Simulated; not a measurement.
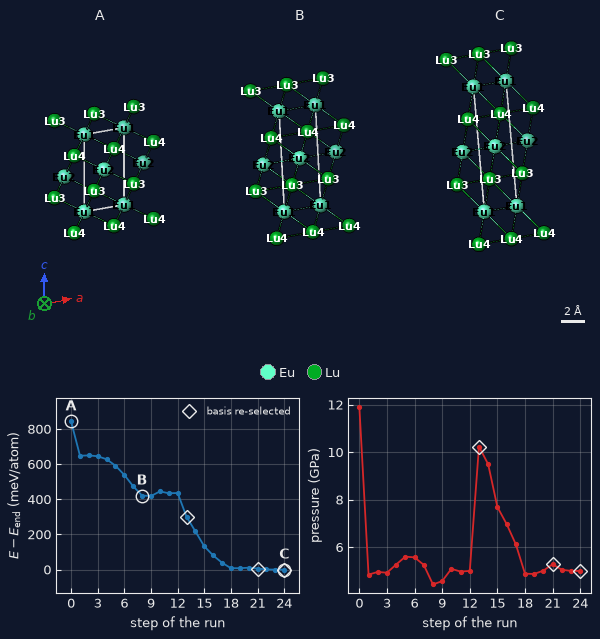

Frames of a relaxation of a crystal of EuLu (a generated structure, set up in Fm-3m), marked on the history of the run. The picture is a ball-and-stick view of the reduced cell, seen along the b axis. Lengths and directions refer to the drawn axes.

The start is a swapped structure.

These are results of an electronic-structure code, DFT, PAW plane waves, PBE, not measurements.

Input file:
```yaml
crystal:
  lattice:
    - [0.0, 2.96312096, 2.96312096]
    - [2.96312096, 0.0, 2.96312096]
    - [5.92624193, 5.92624193, 0.0]
  atoms:
    - { symbol: Eu, position: [0.0, 0.0, 0.0] }
    - { symbol: Eu, position: [0.0, 0.0, 0.5] }
    - { symbol: Lu, position: [0.5, 0.5, 0.25] }
    - { symbol: Lu, position: [0.5, 0.5, 0.75] }
  symmetry: { detect: false, time_reversal: true }
kpoints:
  mp_grid: { grid: [6, 6, 3], shift: [0, 0, 0] }
magnetization:
  spin_polarized: true
scf:
  occupations: { method: gaussian, width: 0.0263 }
  lower_state_search: "off"
hamiltonian:
  pseudopotentials: { kind: paw }
  xc: pbe
basis:
  ecutwfc: 420
  fft_grid_basis: typed
relax:
  max_steps: 80
  cell: { p_target: 5.0 }
  f_tol: 0.03
output:
  forces: true
  stress: true
  eigenvalues: true
  bader: true
  populations: true
  elf: true
  write_potential: true
  volumetric_format: npy
  dos:
    e_range: [-12, 8]
    de: 0.05
    projected: { site_lists: { Eu: [Eu], Lu: [Lu] } }
checkpoint:
  read: saved_state
```

Run as
```bash
dft run input.yaml --threads 2 --pin off --max-ram 4096MiB --backend cpu --events-out ev --progress --plain --runs-dir out
```

Describe the path.

Answer. Eu1 moves most relative to the cell: 0.013 Å in a general direction near [−3 0 1]. By element the largest moves are Eu 0.013 Å, Lu 0.005 Å. The drawn cell changes as follows: a = b 4.190 → 3.438 Å (−18.0 %), c 7.258 → 11.444 Å (+57.7 %), α 73.2° → 81.4°, β 73.2° → 81.4°; the volume changes by +10.9 %. Near-neighbour distances that change, for instance: Lu3–Lu3 4.190 → 3.438 Å, Eu1–Eu1 4.190 → 3.438 Å, Eu1–Lu4 2.947 → 3.447 Å, Eu1–Lu3 2.958 → 3.447 Å. Among the angles between lasting bonds that change: Lu3–Eu1–Lu4 89.6° → 120.2°, Eu1–Lu3–Eu1 90.2° → 59.8°, Lu3–Eu1–Lu3 89.8° → 59.8°. The space group (tolerance 0.01 Å) goes from P1 (No. 1) to R-3m (No. 166). Over 21 accepted moves (24 points after the start) the energy falls by 843 meV per atom. With the target pressure of 5 GPa, the enthalpy E + pV changes by −755 meV per atom. The largest force component goes from 0.029 to 0.00079 eV/Å. The pressure goes from 11.92 to 5.00 GPa. The SCF was repeated 3 times at an unchanged geometry on a basis and grid sized afresh for the cell, which shifted the energy by 135 meV per atom at most. The program noted that the start was displaced slightly to test its symmetry. The run may lie on a higher electronic state than the lowest, so the end point isn't shown to be the ground-state structure. Cost: 43 min on 2 threads of Arm Neoverse V1 (shared host), peak memory 0.96 GiB. From step 0 to 8: Eu1 moves most (0.02 Å), volume +10.2 %, energy −422 meV per atom. From step 8 to 24: volume +0.6 %, energy −421 meV per atom.

```csv
step,"E − E(0), meV/atom","largest force component, eV/Å","pressure, GPa","volume, Å³/atom",note
0,0.00,0.0288,11.92,26.016,
1,-195.01,0.0311,4.85,29.905,
2,-193.17,0.0164,4.96,29.819,
3,-198.01,0.0091,4.93,29.768,
4,-215.09,0.0015,5.27,29.587,
5,-251.63,0.0083,5.60,29.422,
6,-304.40,0.0089,5.57,29.332,
7,-369.21,0.0073,5.26,29.135,
8,-421.94,0.0049,4.43,28.666,
9,-424.41,0.0027,4.57,27.140,
10,-397.95,0.0017,5.09,26.140,
11,-408.64,0.0005,4.98,26.453,
12,-407.19,0.0001,5.00,26.405,
13,-542.28,0.0001,10.24,26.405,"same geometry, new basis"
14,-625.78,0.0006,9.49,26.587,
15,-710.47,0.0021,7.69,27.385,
16,-762.50,0.0039,6.98,27.640,
17,-803.84,0.0086,6.13,28.114,
18,-834.97,0.0037,4.89,28.766,
19,-835.01,0.0002,4.87,28.756,
20,-832.29,0.0002,5.02,28.666,
21,-837.00,0.0002,5.28,28.666,"same geometry, new basis"
22,-842.02,0.0003,5.05,28.810,
23,-843.05,0.0008,5.00,28.842,
24,-843.11,0.0008,5.00,28.842,"same geometry, new basis"
```

Limits of the set-up: 4f states are treated without a Hubbard U.
